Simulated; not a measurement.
# SiHBr (SMILES [SiH]Br): the energy, rung by rung

SiHBr has 3 atoms, charge 0, and is taken as a singlet. SMILES: `[SiH]Br`. The shape is that of a PBE0-D4/def2-TZVP optimisation.

```xyz
3

Si   -0.6247    0.5219   -0.2961
Br    1.3409    0.4015    0.7814
H    -0.7271   -0.9883   -0.4986
```

Quantity: the energy change with the Si1–Br2 bond stretched from 2.245 to 4.490 Å, in eV. The values are calculated.

```csv
level,kind,program,value (eV),less FCI/STO-3G,CPU time (all runs)
HF/STO-3G (restricted),Hartree–Fock,unnamed code,6.61,+2.34,0.41 s
r2SCAN/STO-3G (restricted),meta-GGA,unnamed code,5.13,+0.86,11 s
B3LYP/STO-3G (restricted),global hybrid,unnamed code,5.32,+1.05,4.7 s
HSE06/STO-3G (restricted),range-separated hybrid,unnamed code,5.55,+1.28,6.1 s
B2PLYP/STO-3G (restricted),double hybrid,unnamed code,4.97,+0.70,4.4 s
MP2/STO-3G (restricted),perturbation theory,unnamed code,5.54,+1.27,0.66 s
CCSD(T)/STO-3G (restricted),coupled cluster or CI,unnamed code,3.87,-0.40,0.78 s
CCSDT(Q)/STO-3G (restricted),coupled cluster or CI,unnamed code,4.27,0.00,3 s
FCI/STO-3G,exact in the basis,unnamed code,4.27,0.00,1.6 s
```

FCI/STO-3G is exact within its basis and frozen core, so for wave-function methods in that basis the difference is their error; functionals converge differently with the basis, so for them it is only a difference. A spin-restricted reference rises too steeply as a bond breaks; here HF/STO-3G, r2SCAN/STO-3G, B3LYP/STO-3G, HSE06/STO-3G, B2PLYP/STO-3G, MP2/STO-3G lie well above the multireference or unrestricted value. All-electron rows without a relativistic Hamiltonian named are non-relativistic. The first shape isn't each level's own minimum. The values span 3.87 to 6.61 eV. All rows use very small basis sets, so none should be taken for the real molecule's value. In the correlated wave-function rows the outer d shell of Br is correlated, in sets not made for it. Times are those of the runs behind each value, whatever else they computed, on shared processors: orders of magnitude only.

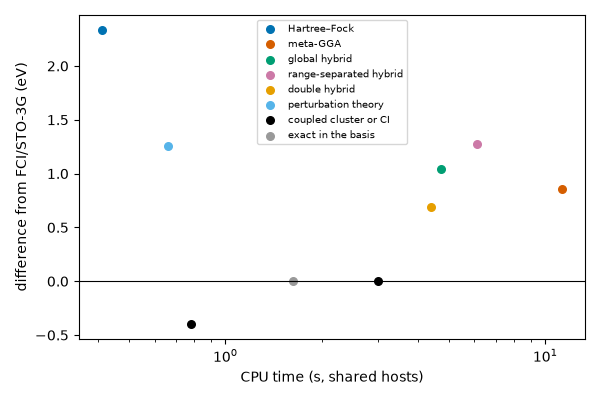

Difference from FCI/STO-3G against processor time, one point a level.

Hardware used for the timed runs behind this: one thread of Arm Neoverse V1. The hosts were shared with other jobs. The program was a development build.
